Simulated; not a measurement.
SiH₅OCl: several calculations on one system

## 1. Relaxation

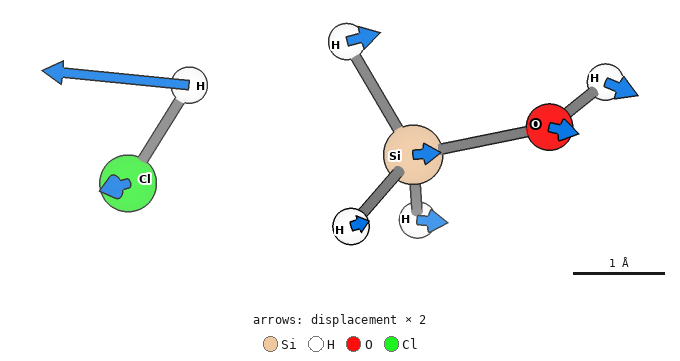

A relaxation of SiH₅OCl. The starting structure is drawn; blue arrows show the displacements, magnified 2 times. The two geometries are superimposed by the best rigid fit.

The picture is a ball-and-stick view, seen at a tilt.

The run was meant to prepare an end point of a later path (reaction) calculation, from a guessed geometry; whether the relaxed structure still is that end point isn't judged here.

Method: RKS B3LYP/def2-SVP. (no spin polarisation; force threshold 0.03 eV/Å; at most 50 steps)

### Which element moves most?

Hydrogen: up to 0.83 Å, against 0.21 Å for chlorine.

### What happened in the run?

The energy falls by 0.086 eV in 14 accepted moves (16 points after the start). Largest force component: 0.88 eV/Å at the start, 0.014 eV/Å at the end. The line search rejected the trial steps at points 9, 12 of the run, counted from 0. The forces were under the threshold at step 13 (counted from 0), but the run went on from there. An H atom moves most after the best rigid fit: 0.83 Å. By element the largest moves are H 0.83 Å, Cl 0.21 Å, O 0.18 Å, Si 0.16 Å. Among the contacts that change: Cl–H 1.333 → 1.291 Å, H–Si 1.477 → 1.497 Å, O–Si 1.667 → 1.671 Å. The run took 39 s on 1 thread of Arm Neoverse V1 (shared host), peak memory 0.14 GiB.

## 2. Relaxation

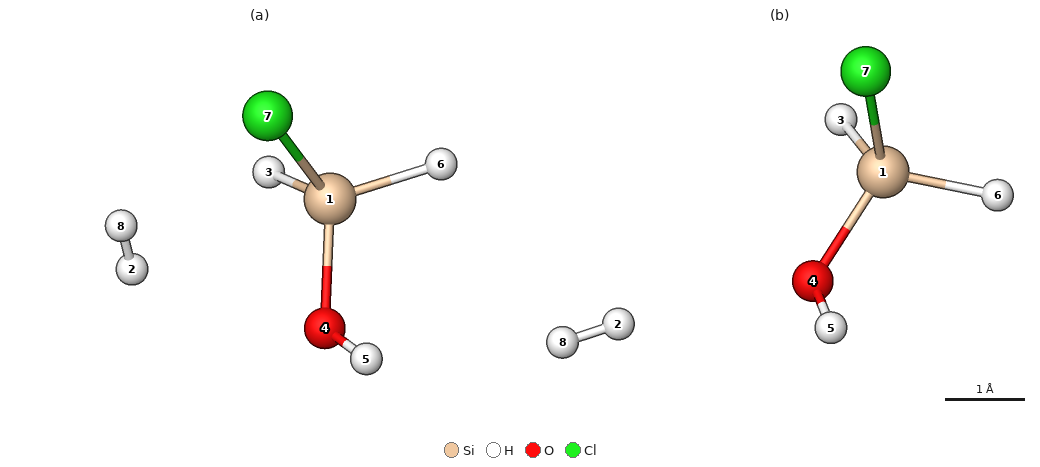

The structure of SiH₅OCl before (left) and after (right) a relaxation, at one scale.

A ball-and-stick model, seen face on.

The run was meant to prepare an end point of a later path (reaction) calculation, from a guessed geometry; whether the relaxed structure still is that end point isn't judged here.

These are results of RKS B3LYP/def2-SVP, not measurements. (no spin polarisation; force threshold 0.03 eV/Å; at most 50 steps)

> What changed between the two?

The energy falls by 23.5 kJ/mol in 24 accepted moves (28 points after the start). Largest force component: 1.7 eV/Å at the start, 0.014 eV/Å at the end. The line search rejected the trial steps at points 5, 9, 12, 15 of the run, counted from 0. The largest move after the best rigid fit is that of H8, 1.79 Å. By element the largest moves are H 1.79 Å, Cl 1.14 Å, O 0.73 Å, Si 0.54 Å. Near-neighbour distances that change, for instance: H2–H8 0.717 → 0.762 Å, Si1–Cl7 2.116 → 2.081 Å, Si1–H3 1.470 → 1.478 Å, Si1–O4 1.655 → 1.660 Å. The run took 67 s on 1 thread of Arm Neoverse V1, with other jobs on the host, peak memory 0.16 GiB.

Limits of the set-up: the start holds two separate molecules, 2.5 Å apart at their closest, whose relative position is a soft coordinate and is computed without a dispersion correction.

## 3. Path

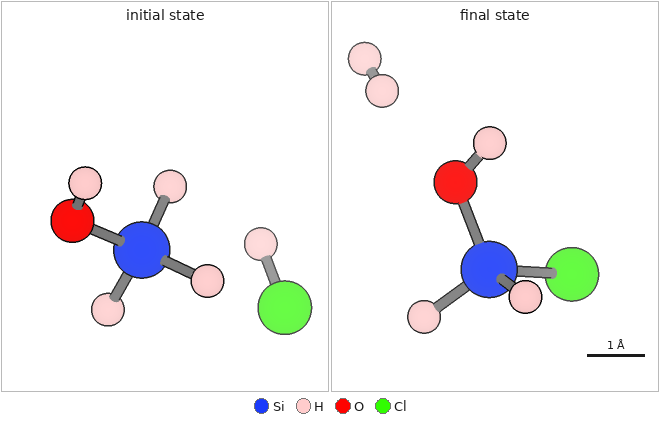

The two relaxed end points of a path for SiH₅OCl, made up at the start of SiH4O and HCl. Style: ball-and-stick. Shown from a free direction.

All numbers below come from RKS B3LYP/def2-SVP.

Set-up: 5 movable images; climbing image; force threshold 0.05 eV/Å; iteration limit 60.

Start:
```xyz
8

Si   -0.2270    0.2069   -0.1949
H    -0.3565    0.2061    1.2969
H     1.2038    0.3106   -0.5693
O    -0.9736    1.5423   -0.8676
H    -1.9283    1.6159   -0.7575
H    -0.8097   -1.0680   -0.7087
Cl    1.6050   -2.5313    1.4882
H     1.4280   -1.6857    2.4471
```

End:
```xyz
8

Si    0.1875   -0.5153   -0.9712
H     0.1581    0.7556    2.7096
H     1.5421    0.0522   -1.1401
O    -0.4949    0.2997    0.3034
H    -1.4057    0.0881    0.5440
H    -0.6371   -0.3931   -2.2022
Cl    0.3511   -2.5502   -0.5695
H     0.2407    0.8598    3.4601
```

Question: Predict the minimum-energy path and its barrier.

Answer: The energy climbs by 33.5 kcal/mol to image 2 and then falls by 52.4 kcal/mol, so the end point sits at −18.8 kcal/mol. Breaking: Cl7–H8 (1.29 → 1.75 at the top → 5.28 Å), Si1–H2 (1.50 → 1.76 at the top → 3.89 Å). Forming: H2–H8 (2.84 → 0.89 at the top → 0.76 Å), Si1–Cl7 (3.70 → 2.52 at the top → 2.08 Å). The band converged in 35 iterations. The largest component of the band force went from 12 to 0.042 eV/Å. The climbing image converged on the top of the path. Its vibrational analysis gives one imaginary mode (765i cm⁻¹), as a transition state must have.

Energies of the converged images:

| image | path (Å) | E (kcal/mol) |
| --- | --- | --- |
| 0 | 0.00 | 0.0 |
| 1 | 1.18 | 1.9 |
| 2 | 2.35 | 33.5 |
| 3 | 3.62 | -0.2 |
| 4 | 4.90 | -16.8 |
| 5 | 6.17 | -18.7 |
| 6 | 7.45 | -18.8 |

The geometry at the top of the path:

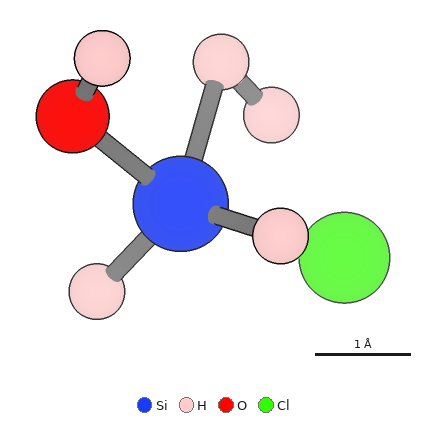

Limits of the set-up: the start holds two separate molecules, 2.8 Å apart at their closest, whose relative position is a soft coordinate and is computed without a dispersion correction.

The run took 6.3 min on 1 thread of Arm Neoverse V1 (shared host), peak memory 0.16 GiB.
